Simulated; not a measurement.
# MgBe2SeS2: what a guessed cell relaxes into

The task: take a trial cell of MgBe2SeS2 to zero force and stress.

Program: an electronic-structure code. Level of theory: DFT PBE, scalar-relativistic, plane waves, PAW. These are calculated values, not measurements.

### 1 Starting point

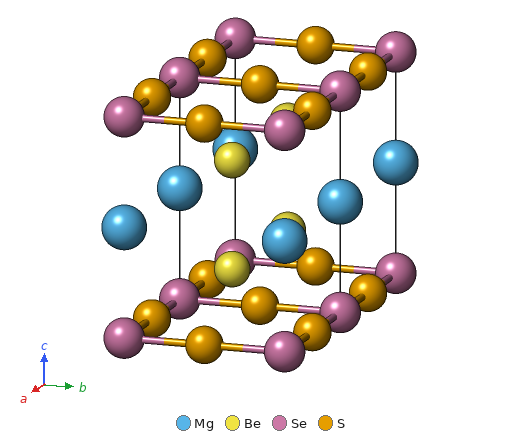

Start, viewed slightly off an axis; magnesium blue, beryllium yellow, selenium pink, sulfur amber. 2×1×1 cells are drawn. Atoms on the faces are drawn again on the opposite ones.

As a file:

```
CELL_PARAMETERS angstrom
4.35473 0.00000 0.00000
0.00000 4.35473 0.00000
0.00000 0.00000 5.85522
ATOMIC_POSITIONS crystal
Mg 0.00000 0.00000 0.50000
Be 0.50000 0.50000 0.25370
Be 0.50000 0.50000 0.74630
Se 0.00000 0.00000 0.00000
S 0.00000 0.50000 0.00000
S 0.50000 0.00000 0.00000
```

A structure generator made this guess: species swapped into a database cell of LaAl2BRu2 (P4/mmm, No. 123), with Mg on the La sites, Be on the Al sites, Se on the B sites and S on the Ru sites. Its size is a rough estimate.

### 2 A first look at the guess

input.yaml reads:

```yaml
crystal:
  lattice:
    - [4.35472697, 0.0, 0.0]
    - [0.0, 4.35472697, 0.0]
    - [0.0, 0.0, 5.85522336]
  atoms:
    - { symbol: Mg, position: [0.0, 0.0, 0.5] }
    - { symbol: Be, position: [0.5, 0.5, 0.25369999] }
    - { symbol: Be, position: [0.5, 0.5, 0.74630001] }
    - { symbol: Se, position: [0.0, 0.0, 0.0] }
    - { symbol: S, position: [0.0, 0.5, 0.0] }
    - { symbol: S, position: [0.5, 0.0, 0.0] }
basis:
  ecutwfc: 420
kpoints:
  mp_grid: { grid: [4, 4, 4] }
hamiltonian:
  xc: pbe
scf:
  occupations: { method: gaussian, width: 0.1 }
  lower_state_search: "off"
output:
  forces: true
  stress: true
  eigenvalues: true
```

Command:

```sh
$ dft run input.yaml --threads 1 --pin off --max-ram 2560MiB --backend cpu --events-out ev --progress --plain --runs-dir out
```

The program printed, shortened:

```text
[...]
SCF converged after 8 iterations
Free energy (F): -9377.294739 eV
[...]
E sigma→0 (E₀):  -9377.289690 eV
Entropy (-TS):   -0.010099 eV (-1.683 meV/atom)
Fermi energy:    7.016393 eV
[...]
--- Forces (eV/Å), atoms counted from 1 ---
  atom   1  Mg     0.00000000     0.00000000     0.00000000
  atom   2  Be    -0.00000000     0.00000000    -0.46681853
  atom   3  Be     0.00000000     0.00000000     0.46681853
  atom   4  Se    -0.00000000     0.00000000     0.00000000
  atom   5  S     -0.00000000     0.00000000     0.00000000
  atom   6  S     -0.00000000    -0.00000000     0.00000000
[...]
--- Stress (GPa, compression-positive) ---
       23.053911       0.000000      -0.000000
        0.000000      23.053911      -0.000000
       -0.000000      -0.000000     -15.708480
  P = ⅓ Tr σ = 10.1331 GPa (101.331 kbar)
--- Band table (eV; the first three rows and the last of 18) ---
  k-point 0: bands = ["-69.8705", "-41.6277", "-41.6073", "-41.4892", "-41.4892", "-41.4594", "-36.6372", "-36.6372", "-36.6104", "-11.1924", "-5.7220", "-2.2623", "-2.1661", "-2.1661", "-0.2239", "2.5597", "4.0400", "4.0400", "4.4581", "6.4647", "7.6210", "8.6516", "8.6516", "9.3174", [...]
[...]
```

Run time: 3.3 s. Hardware: 1 thread of Intel Xeon at 2.70GHz, shared host; peak memory 0.4 GiB.

Read-out: pressure 10.1 GPa, largest force 0.47 eV/Å, gap on this mesh none (metal). A guess like this is first relaxed loosely on the coarse mesh.

### 3 Coarse relaxation

input.yaml: that of step 2 with these lines changed.

```diff
@@ -25 +25,6 @@
   eigenvalues: true
+relax:
+  adjacent_minimum: "off"
+  f_tol: 0.04
+  max_steps: 70
+  cell: { stress_tol: 0.4 }
```

Command:

```sh
$ dft run input.yaml --threads 1 --pin off --max-ram 2560MiB --backend cpu --events-out ev --progress --plain --runs-dir out
```

The program printed:

```text
Warning: RAYON_NUM_THREADS=1 ignored (pool sized by the plan → 1); use --threads N
Engine: dft, x86_64-unknown-linux-gnu
Pseudopotentials: kind: paw
Pseudopotential: Mg, paw, valence charge 10, recommended cutoff 420 eV (normal), Mg.paw
Pseudopotential: Be, paw, valence charge 2, recommended cutoff 420 eV (normal), Be.paw
Pseudopotential: Se, paw, valence charge 16, recommended cutoff 420 eV (normal), Se.paw
Pseudopotential: S, paw, valence charge 6, recommended cutoff 420 eV (normal), S.paw
Functional definition: PBE
  parameter kappa = 0.804
  parameter beta = 0.06672455060314922
  exchange = pbe_x(kappa = kappa, mu = beta*pi^2/3)
  correlation = pbe_c(beta = beta)
Crystal: 6 atoms, lattice volume = 111.036 Å³
Basis set: ecut = 420 eV, 2163 PW (Γ), exchange–correlation on 60×60×80 points (8 copies of the dense FFT grid, shifted against one another)
Bands: 27, of which v1, the nominal top of the filled ones, is band 21 counted from 1 (20 counted from 0)
Symmetry: 16 space group operations
Space group: P4/mmm (ITA 123), of the structure as read, at distance tolerance 4.8e-5 Å
k-points: 18 of 64
Non-local potential: Mg, projectors of the file, l = 0: 3, l = 1: 2, l = 2: 1
Non-local potential: Be, projectors of the file, l = 0: 2, l = 1: 2, l = 2: 1
Non-local potential: Se, projectors of the file, l = 0: 2, l = 1: 2, l = 2: 3, l = 3: 1
Non-local potential: S, projectors of the file, l = 0: 2, l = 1: 2, l = 2: 2
PAW form: soft (Blöchl's): semilocal exchange-correlation on the pseudo side does not see the compensation charge
PAW one-centre angular grid: Mg, 110 points (default); XC on 64 Gauss nodes
PAW one-centre angular grid: Be, 110 points (default); XC on 64 Gauss nodes
PAW one-centre angular grid: Se, 590 points (default); XC on 64 Gauss nodes
PAW one-centre angular grid: S, 110 points (default); XC on 64 Gauss nodes
Initial density: superposition of atomic densities (neutral atoms: chi_scale 0, normalization atom), corrected by the library's trained network
Initial wavefunctions: pseudopotential atomic-orbital guess
Functional: x = pbe(κ = 0.804, μ = 0.2195149727645171), c = pbe(β = 0.06672455060314922)
SCF iter   1: F=—  HF=-9377.471956 eV  |F-HF|=—  |Δ(HF+E_count)|=         —  Δρ=1.16e-2  dr2=6.19e-1  ethr=1.77e-3  ⟨swp⟩=6.2  Hψ=2271  notcnv=0
preconditioner: auto → Kerker (q_TF=auto, 2.320 Å⁻¹)  [metal: Δε(μ)=0.049 eV  Ē_g=8.319 eV  σ=0.100 eV  W_gap=0.26  n_scr=28 (ndim 8)  ℏωp=16.5 eV  f_vac=0.000  D(μ)=2.46/eV (n_scr^D=14)]
SCF iter   2: F=—  HF=-9377.364926 eV  |F-HF|=—  |Δ(HF+E_count)|=   1.07e-1  Δρ=6.94e-3  dr2=2.45e-1  ethr=1.47e-3  ⟨swp⟩=1.9  Hψ=669  notcnv=0  defer=7
preconditioner: auto → Resta (q_TF=auto, 2.320 Å⁻¹)  ε∞=5.0  [insulator: Δε(μ)=0.103 eV  Ē_g=8.271 eV  σ=0.100 eV  W_gap=0.52  n_scr=28 (ndim 8)  ℏωp=16.6 eV  f_vac=0.000  D(μ)=2.23/eV (n_scr^D=14)  ε∞_Penn≈5.0]
SCF iter   3: F=—  HF=-9377.298202 eV  |F-HF|=—  |Δ(HF+E_count)|=   6.67e-2  Δρ=1.75e-3  dr2=5.71e-3  ethr=5.83e-4  ⟨swp⟩=2.4  Hψ=806  notcnv=0  defer=8
SCF iter   4: F=—  HF=-9377.294803 eV  |F-HF|=—  |Δ(HF+E_count)|=   3.40e-3  Δρ=1.04e-3  dr2=1.52e-3  ethr=1.36e-5  ⟨swp⟩=2.0  Hψ=998  notcnv=0  defer=18
SCF iter   5: F=—  HF=-9377.294476 eV  |F-HF|=—  |Δ(HF+E_count)|=   3.27e-4  Δρ=3.08e-4  dr2=2.07e-4  ethr=3.61e-6  ⟨swp⟩=2.0  Hψ=651  notcnv=0  defer=18
SCF iter   6: F=—  HF=-9377.294432 eV  |F-HF|=—  |Δ(HF+E_count)|=   4.39e-5  Δρ=9.54e-5  dr2=2.05e-5  ethr=4.94e-7  ⟨swp⟩=2.1  Hψ=616  notcnv=0  defer=18
SCF iter   7: F=—  HF=-9377.294740 eV  |F-HF|=—  |Δ(HF+E_count)|=   3.08e-4  Δρ=2.48e-5  dr2=2.05e-6  ethr=4.88e-8  ⟨swp⟩=2.4  Hψ=725  notcnv=0  defer=18
SCF iter   8: F=-9377.294739 eV  HF=-9377.294739 eV  |F-HF|=9.54e-9  |Δ(HF+E_count)|=   2.69e-7  Δρ=4.61e-6  dr2=3.04e-8  ethr=2.38e-10  ⟨swp⟩=7.6  Hψ=2298  notcnv=0
SCF 1 converged in 8 iterations: F = -9377.294739 eV  dr2 = 3.04e-8
relax step   1: F+E_penalty+E_count = -9377.29473943 eV  Δ(F+E_penalty+E_count) = +0.000e0 eV  max|allowed force component| = 4.668e-1 eV/Å  Δτ_max = 0.0000 Å  P = +10.133 GPa  Ω = 111.036 Å³  (8 SCF iters, dr2 threshold 1.00e-7 eV, accepted)
Crystal: 6 atoms, lattice volume = 114.779 Å³
Basis set: ecut = 420 eV, 2227 PW (Γ), exchange–correlation on 60×60×80 points (8 copies of the dense FFT grid, shifted against one another)
Initial density: handed on by an earlier stage of this run
Initial wavefunctions: those handed on with the density
iter 1 solved again at ethr=6.87e-5 eV; its pass at ethr=3.10e-3 eV (dr2=2.89e-2 eV) is discarded
SCF iter   1: F=—  HF=-9378.825508 eV  |F-HF|=—  |Δ(HF+E_count)|=         —  Δρ=4.94e-3  dr2=2.91e-2  ethr=6.87e-5  ⟨swp⟩=1.7  Hψ=3216  notcnv=0
preconditioner: auto → Kerker (q_TF=auto, 2.307 Å⁻¹)  [metal: Δε(μ)=0.075 eV  Ē_g=8.331 eV  σ=0.100 eV  W_gap=0.39  n_scr=28 (ndim 8)  ℏωp=16.5 eV  f_vac=0.000  D(μ)=3.14/eV (n_scr^D=18)]
SCF iter   2: F=—  HF=-9378.822188 eV  |F-HF|=—  |Δ(HF+E_count)|=   3.32e-3  Δρ=2.99e-3  dr2=1.35e-2  ethr=6.87e-5  ⟨swp⟩=1.2  Hψ=495  notcnv=0
SCF iter   3: F=—  HF=-9378.820169 eV  |F-HF|=—  |Δ(HF+E_count)|=   2.02e-3  Δρ=6.66e-4  dr2=1.41e-3  ethr=3.22e-5  ⟨swp⟩=2.1  Hψ=820  notcnv=0
SCF iter   4: F=—  HF=-9378.819446 eV  |F-HF|=—  |Δ(HF+E_count)|=   7.24e-4  Δρ=3.86e-4  dr2=5.52e-4  ethr=3.36e-6  ⟨swp⟩=2.0  Hψ=818  notcnv=0
SCF iter   5: F=—  HF=-9378.819790 eV  |F-HF|=—  |Δ(HF+E_count)|=   3.44e-4  Δρ=1.29e-4  dr2=5.85e-5  ethr=1.31e-6  ⟨swp⟩=2.1  Hψ=623  notcnv=0
SCF iter   6: F=—  HF=-9378.819781 eV  |F-HF|=—  |Δ(HF+E_count)|=   9.26e-6  Δρ=3.90e-5  dr2=2.60e-6  ethr=1.39e-7  ⟨swp⟩=2.2  Hψ=765  notcnv=0
SCF iter   7: F=-9378.819781 eV  HF=-9378.819781 eV  |F-HF|=5.47e-8  |Δ(HF+E_count)|=   2.61e-7  Δρ=9.90e-6  dr2=1.88e-7  ethr=1.43e-9  ⟨swp⟩=7.1  Hψ=2551  notcnv=0
SCF 2 converged in 7 iterations: F = -9378.819781 eV  dr2 = 1.88e-7
relax step   2: F+E_penalty+E_count = -9378.81978122 eV  Δ(F+E_penalty+E_count) = -1.525e0 eV  max|allowed force component| = 2.287e-1 eV/Å  Δτ_max = 0.0529 Å  P = +4.117 GPa  Ω = 114.779 Å³  energy of the carried Pulay correction = -3.119e-4 eV  (7 SCF iters, dr2 threshold 6.00e-7 eV, accepted)
Crystal: 6 atoms, lattice volume = 114.520 Å³
Basis set: ecut = 420 eV, 2241 PW (Γ), exchange–correlation on 60×60×80 points (8 copies of the dense FFT grid, shifted against one another)
iter 1 solved again at ethr=4.68e-5 eV; its pass at ethr=3.10e-3 eV (dr2=1.97e-2 eV) is discarded
SCF iter   1: F=—  HF=-9379.530405 eV  |F-HF|=—  |Δ(HF+E_count)|=         —  Δρ=4.00e-3  dr2=1.97e-2  ethr=4.68e-5  ⟨swp⟩=1.8  Hψ=3402  notcnv=0
preconditioner: auto → Kerker (q_TF=auto, 2.308 Å⁻¹)  [metal: Δε(μ)=0.030 eV  Ē_g=8.856 eV  σ=0.100 eV  W_gap=0.17  n_scr=26 (ndim 8)  ℏωp=17.0 eV  f_vac=0.000  D(μ)=3.50/eV (n_scr^D=26)]
SCF iter   2: F=—  HF=-9379.528078 eV  |F-HF|=—  |Δ(HF+E_count)|=   2.33e-3  Δρ=2.49e-3  dr2=8.46e-3  ethr=4.68e-5  ⟨swp⟩=1.1  Hψ=487  notcnv=0
SCF iter   3: F=—  HF=-9379.526640 eV  |F-HF|=—  |Δ(HF+E_count)|=   1.44e-3  Δρ=3.69e-4  dr2=2.89e-4  ethr=2.01e-5  ⟨swp⟩=2.1  Hψ=820  notcnv=0
SCF iter   4: F=—  HF=-9379.526980 eV  |F-HF|=—  |Δ(HF+E_count)|=   3.39e-4  Δρ=2.45e-4  dr2=1.42e-4  ethr=6.88e-7  ⟨swp⟩=2.0  Hψ=840  notcnv=0
SCF iter   5: F=—  HF=-9379.526968 eV  |F-HF|=—  |Δ(HF+E_count)|=   1.14e-5  Δρ=7.19e-5  dr2=2.03e-5  ethr=3.37e-7  ⟨swp⟩=2.1  Hψ=654  notcnv=0
SCF iter   6: F=—  HF=-9379.526966 eV  |F-HF|=—  |Δ(HF+E_count)|=   2.74e-6  Δρ=2.31e-5  dr2=1.92e-6  ethr=4.84e-8  ⟨swp⟩=2.0  Hψ=764  notcnv=0
SCF iter   7: F=-9379.526965 eV  HF=-9379.526965 eV  |F-HF|=7.83e-8  |Δ(HF+E_count)|=   4.03e-7  Δρ=6.81e-6  dr2=1.71e-7  ethr=1.43e-9  ⟨swp⟩=7.6  Hψ=2620  notcnv=0
SCF 3 converged in 7 iterations: F = -9379.526965 eV  dr2 = 1.71e-7
relax step   3: F+E_penalty+E_count = -9379.52696504 eV  Δ(F+E_penalty+E_count) = -7.072e-1 eV  max|allowed force component| = 1.584e-1 eV/Å  Δτ_max = 0.0110 Å  P = +2.508 GPa  Ω = 114.520 Å³  energy of the carried Pulay correction = -2.907e-4 eV  (7 SCF iters, dr2 threshold 6.00e-7 eV, accepted)
[... 12 lines left out ...]
relax step   4: F+E_penalty+E_count = -9379.92271095 eV  Δ(F+E_penalty+E_count) = -3.957e-1 eV  max|allowed force component| = 2.755e-1 eV/Å  Δτ_max = 0.0689 Å  P = +1.755 GPa  Ω = 113.676 Å³  energy of the carried Pulay correction = -2.211e-4 eV  (7 SCF iters, dr2 threshold 6.00e-7 eV, accepted)
[... 12 lines left out ...]
relax step   5: F+E_penalty+E_count = -9379.85652357 eV  Δ(F+E_penalty+E_count) = +6.619e-2 eV  max|allowed force component| = 1.263e0 eV/Å  Δτ_max = 0.1963 Å  P = +1.851 GPa  Ω = 114.609 Å³  energy of the carried Pulay correction = -2.979e-4 eV  (7 SCF iters, dr2 threshold 6.00e-7 eV, rejected (line search))
[... 14 lines left out ...]
relax step   6: F+E_penalty+E_count = -9380.00416369 eV  Δ(F+E_penalty+E_count) = -8.145e-2 eV  max|allowed force component| = 5.088e-2 eV/Å  Δτ_max = 0.0544 Å  P = +0.283 GPa  Ω = 116.406 Å³  energy of the carried Pulay correction = -4.443e-4 eV  (9 SCF iters, accepted)
[... 11 lines left out ...]
relax step   7: F+E_penalty+E_count = -9380.01133538 eV  Δ(F+E_penalty+E_count) = -7.172e-3 eV  max|allowed force component| = 2.778e-2 eV/Å  Δτ_max = 0.0079 Å  P = +0.109 GPa  Ω = 116.888 Å³  energy of the carried Pulay correction = -4.831e-4 eV  (6 SCF iters, dr2 threshold 6.00e-7 eV, accepted)
Basis set: ecut = 420 eV, 2309 PW (Γ), exchange–correlation on 72×72×72 points (8 copies of the dense FFT grid, shifted against one another)
Initial wavefunctions: pseudopotential atomic-orbital guess (no wavefunctions were taken with the density)
iter 1 solved again at ethr=3.17e-6 eV; its pass at ethr=3.10e-3 eV (dr2=1.33e-3 eV) is discarded
SCF iter   1: F=—  HF=-9380.013682 eV  |F-HF|=—  |Δ(HF+E_count)|=         —  Δρ=7.17e-4  dr2=1.67e-5  ethr=3.17e-6  ⟨swp⟩=2.1  Hψ=3178  notcnv=0
preconditioner: auto → Kerker (q_TF=auto, 2.300 Å⁻¹)  [metal: Δε(μ)=0.009 eV  Ē_g=8.702 eV  σ=0.100 eV  W_gap=0.05  n_scr=26 (ndim 8)  ℏωp=16.8 eV  f_vac=0.000  D(μ)=3.48/eV (n_scr^D=26)]
SCF iter   2: F=—  HF=-9380.015660 eV  |F-HF|=—  |Δ(HF+E_count)|=   1.98e-3  Δρ=3.64e-4  dr2=4.29e-6  ethr=3.97e-8  ⟨swp⟩=2.1  Hψ=845  notcnv=0
SCF iter   3: F=—  HF=-9380.016283 eV  |F-HF|=—  |Δ(HF+E_count)|=   6.23e-4  Δρ=4.35e-5  dr2=1.22e-7  ethr=1.02e-8  ⟨swp⟩=2.4  Hψ=741  notcnv=0
SCF iter   4: F=—  HF=-9380.016292 eV  |F-HF|=—  |Δ(HF+E_count)|=   8.56e-6  Δρ=3.38e-6  dr2=1.92e-8  ethr=2.90e-10  ⟨swp⟩=2.0  Hψ=848  notcnv=0
SCF iter   5: F=—  HF=-9380.016292 eV  |F-HF|=—  |Δ(HF+E_count)|=   3.06e-9  Δρ=1.58e-6  dr2=4.96e-9  ethr=9.14e-12  ⟨swp⟩=4.2  Hψ=1688  notcnv=0
SCF iter   6: F=-9380.016292 eV  HF=-9380.016292 eV  |F-HF|=3.64e-11  |Δ(HF+E_count)|=   2.45e-9  Δρ=4.26e-7  dr2=3.37e-10  ethr=9.14e-12  ⟨swp⟩=4.0  Hψ=1546  notcnv=0
SCF 8 converged in 6 iterations: F = -9380.016292 eV  dr2 = 3.37e-10
relax step   8: F+E_penalty+E_count = -9380.01629180 eV  Δ(F+E_penalty+E_count) = -4.956e-3 eV  max|allowed force component| = 2.826e-2 eV/Å  Δτ_max = 0.0000 Å  P = +0.169 GPa  Ω = 116.888 Å³  stress off target by 2.84e-1 GPa  SCF on the basis re-selected at this cell (its energy is not comparable with the rows above)  (6 SCF iters)
basis re-selected at this cell: Δ(F+E_penalty+E_count) = -4.956e-3 eV, ΔP = +0.061 GPa vs the last step (what re-selecting the basis moved, of the pressure what is left beyond the Pulay correction that the steps carried, after the strain that the cell walked since its last selection, with what the two solves' SCF thresholds leave and, on support functions, any second-order correction that the steps lacked; it is no measure of the basis error at this ecutwfc). The dense FFT grid was sized anew with the basis: this SCF ran on 36×36×36 points, the steps before it on 30×30×40, so part of this shift can come from that change (see relax.cell in the input reference). This SCF's stress stands 2.84e-1 GPa from its target on what of the cell is left free (relax.cell.stress_tol is 4.00e-1 GPa) and its largest allowed force component is 2.83e-2 eV/Å (relax.f_tol is 4.00e-2 eV/Å): within both
SCF converged after 6 iterations
Free energy (F): -9380.016292 eV
Harris-Foulkes:  -9380.016292 eV  (|F-HF|=3.64e-11)
Internal energy: -9379.998911 eV  (E = F + TS)
E sigma→0 (E₀):  -9380.007602 eV
Entropy (-TS):   -0.017381 eV (-2.897 meV/atom)
Fermi energy:    6.598017 eV
--- Per-component energies (eV) ---
  E_band       = -790.616016
  E_kinetic    = 436.562397
  E_local      = -5456.467303  (includes V_loc(G=0)·N_el)
  E_nonlocal   = -431.014456
  E_hartree    = 2414.994851
  E_xc         = -361.981590
  E_vxc        = -345.757561  (∫ρ·V_xc dr)
  E_paw        = -3524.018895  (= ΣΔE_a)
  E_vpaw       = 176.072196  (= ΣTr[D̂ρ^β])
  E_aug_tail   = -0.000573  (compensation charges beyond the density's cutoff)
  E_ewald      = -2458.073342
  E_smearing   = -0.017381  (= −TS)
  E_closure    = 0.000000  (closes the sum)
  Σ components = -9380.016292   (vs F -9380.016292, Δ=0.00e0)
--- Forces (eV/Å), atoms counted from 1 ---
  atom   1  Mg    -0.00000000    -0.00000000     0.00000000
  atom   2  Be     0.00000000     0.00000000    -0.02825864
  atom   3  Be    -0.00000000    -0.00000000     0.02825864
  atom   4  Se    -0.00000000    -0.00000000     0.00000000
  atom   5  S      0.00000000     0.00000000     0.00000000
  atom   6  S     -0.00000000    -0.00000000     0.00000000
  max |Σ_I F_I| component: 3.16e-30 eV/Å
--- Stress (GPa, compression-positive) ---
        0.283802       0.000000      -0.000000
        0.000000       0.283802       0.000000
       -0.000000       0.000000      -0.060226
  P = ⅓ Tr σ = 0.1691 GPa (1.691 kbar)
--- Band table (eV; the first three rows and the last of 18) ---
  k-point 0: bands = ["-70.7338", "-42.7185", "-42.7171", "-42.5965", "-42.5965", "-42.5648", "-37.5099", "-37.5099", "-37.4573", "-10.1691", "-6.3079", "-4.4922", "-1.3368", "-1.3368", "0.3463", "2.8172", "3.1071", "3.1071", "4.0402", "4.7813", "5.6055", "7.7386", "9.1831", "9.1831", "9.2072", "9.2072", "10.0070"]
  k-point 1: bands = ["-70.7338", "-42.7185", "-42.7171", "-42.5965", "-42.5965", "-42.5653", "-37.5099", "-37.5099", "-37.4567", "-10.1364", "-6.2957", "-4.4618", "-1.3055", "-1.3055", "-0.3497", "3.1729", "3.1729", "3.4233", "3.8169", "4.7505", "5.8218", "7.3725", "7.3725", "8.3190", "10.1691", "11.1648", "11.1648"]
  k-point 2: bands = ["-70.7338", "-42.7185", "-42.7171", "-42.5965", "-42.5965", "-42.5657", "-37.5098", "-37.5098", "-37.4561", "-10.1031", "-6.2835", "-4.4306", "-1.2736", "-1.2736", "-0.8228", "3.2475", "3.2475", "3.4531", "3.6161", "5.0272", "6.0956", "6.6826", "6.6826", "10.1654", "10.3623", "10.5774", "11.2460"]
  k-point 17: bands = ["-70.7338", "-42.7184", "-42.7171", "-42.5965", "-42.5965", "-42.5657", "-37.5099", "-37.5099", "-37.4561", "-8.7491", "-7.3169", "-7.3169", "-0.2604", "0.6261", "2.1738", "2.1738", "3.4900", "3.6148", "4.5298", "4.5298", "4.9335", "5.2027", "9.2993", "9.2993", "9.6659", "9.6659", "9.7724"]
--- Relaxed structure (7 steps of the walk, 6 accepted, 1 SCFs on fresh bases) ---
  F+E_penalty+E_count = -9380.01629180 eV   max|allowed force component| = 2.826e-2 eV/Å   (the final SCF, on the basis selected at the relaxed cell)
  cell:  # Å, volume = 116.8876 Å³
    - [4.879915229152829, 1.7558424065605683e-33, 8.288454040919503e-33]
    - [5.9436901340093775e-33, 4.879915229152829, -2.2902292259485673e-34]
    - [9.267436300560944e-33, -3.0793672613483666e-34, 4.9084438346613]
  atoms:
    - { symbol: Mg, position: [-3.862304506207703e-33, 1.4949374535492262e-34, 0.5] }
    - { symbol: Be, position: [0.49999999999999994, 0.49999999999999994, 0.2652059711987451] }
    - { symbol: Be, position: [0.49999999999999994, 0.49999999999999994, 0.7347940288012548] }
    - { symbol: Se, position: [-6.513274283503029e-34, -3.4666885479069115e-35, 1.9751292926216763e-19] }
    - { symbol: S, position: [-6.789687988319527e-34, 0.49999999999999994, 1.975129292621676e-19] }
    - { symbol: S, position: [0.49999999999999994, -1.7080063510119432e-34, 1.9751292926216766e-19] }
```

It took 33 s on 1 thread of Intel Xeon at 2.70GHz, shared host; peak memory 0.43 GiB.

Relaxation path:

| step | energy from step 1 (eV/cell) | largest force component (eV/Å) | pressure (GPa) | volume (Å³) |
| --- | --- | --- | --- | --- |
| 1 | 0.0000 | 0.4668 | 10.13 | 111.04 |
| 2 | -1.5250 | 0.2287 | 4.12 | 114.78 |
| 3 | -2.2322 | 0.1584 | 2.51 | 114.52 |
| 4 | -2.6280 | 0.2755 | 1.75 | 113.68 |
| 5 | -2.5618 | 1.2630 | 1.85 | 114.61 |
| 6 | -2.7094 | 0.0509 | 0.28 | 116.41 |
| 7 | -2.7166 | 0.0278 | 0.11 | 116.89 |
| 8 | -2.7216 | 0.0283 | 0.17 | 116.89 |

Step 1 is the start. Step 8 repeats the geometry before it on a plane-wave basis chosen anew for that cell, so its energy need not be comparable with the rows above. Step 5 was tried and not accepted.

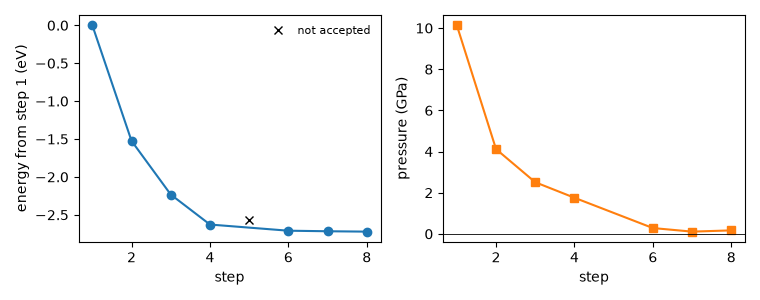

Energy and pressure along the relaxation.

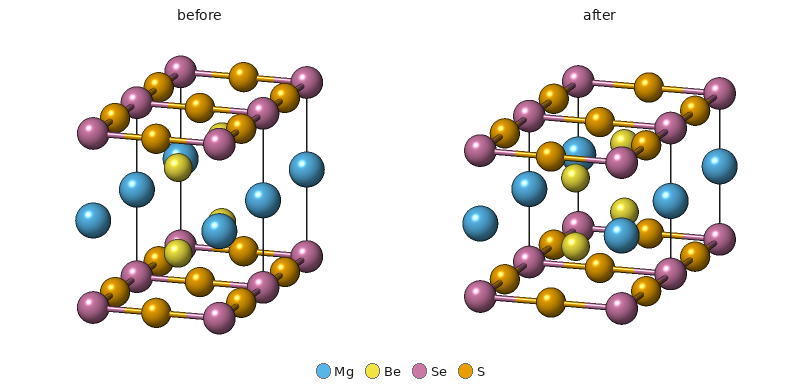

The structure before (left) and after (right) the relaxation, drawn at the same scale.

|  | before | after | change |
| --- | --- | --- | --- |
| a (Å) | 4.355 | 4.880 | +12.1 % |
| b (Å) | 4.355 | 4.880 | +12.1 % |
| c (Å) | 5.855 | 4.908 | -16.2 % |
| volume (Å³/atom) | 18.51 | 19.48 | +5.3 % |
| shortest distance (Å) | 2.177 | 2.305 | +5.9 % |
| space group (0.01 Å) | P4/mmm | P4/mmm | same |

Forces and stress were held to the start's 16 operations: a distortion of lower symmetry was not tested.

[end of part 1 of 3]
